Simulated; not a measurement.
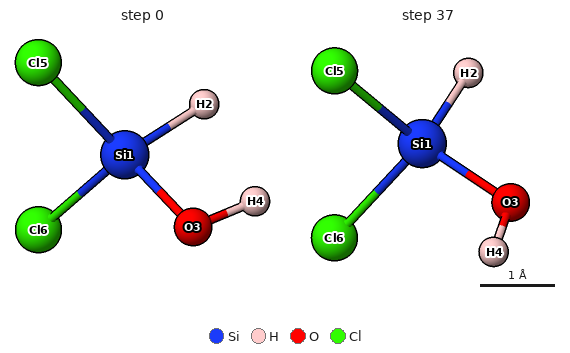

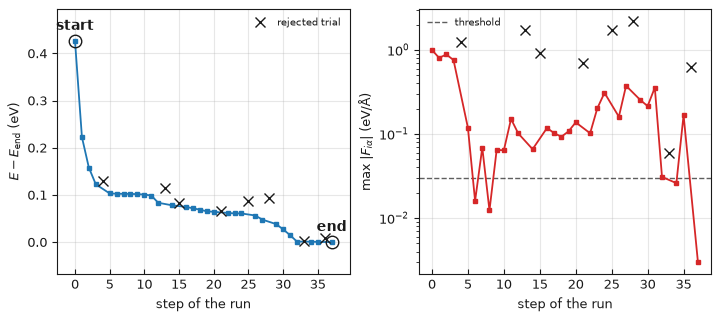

First and last geometry of a relaxation of SiH₂OCl₂, with the history of the run. A ball-and-stick model, seen from a free direction.

The run was meant to prepare an end point of a later path (reaction) calculation, from a guessed geometry; whether the relaxed structure still is that end point isn't judged here.

These are results of an electronic-structure code, RKS PBE0/6-31G*, not measurements. (no spin polarisation; force threshold 0.03 eV/Å; at most 50 steps)

> Read the history and describe the run.

It converged. The energy falls by 0.426 eV in 29 accepted moves (37 points after the start). The largest force component goes from 1 to 0.003 eV/Å. The line search rejected the trial steps at points 4, 13, 15, 21, 25, 28, 33, 36 of the run, counted from 0. The forces were under the threshold at step 6 (counted from 0), but the run went on from there. H4 moves most after the best rigid fit: 1.15 Å. By element the largest moves are H 1.15 Å, O 0.64 Å, Si 0.27 Å, Cl 0.22 Å. Among the contacts that change: Si1–H2 1.441 → 1.469 Å, Si1–Cl5 2.038 → 2.052 Å, Si1–O3 1.645 → 1.635 Å, O3–H4 0.972 → 0.965 Å. Among the angles between lasting bonds that change: Si1–O3–H4 94.7° → 118.6°, H2–Si1–O3 96.8° → 107.2°, H2–Si1–Cl5 112.5° → 109.8°. Cost: 48 s on 2 threads of Intel(R) Xeon(R) Platinum 8488C (Sapphire Rapids), on a shared host, peak memory 0.17 GiB.
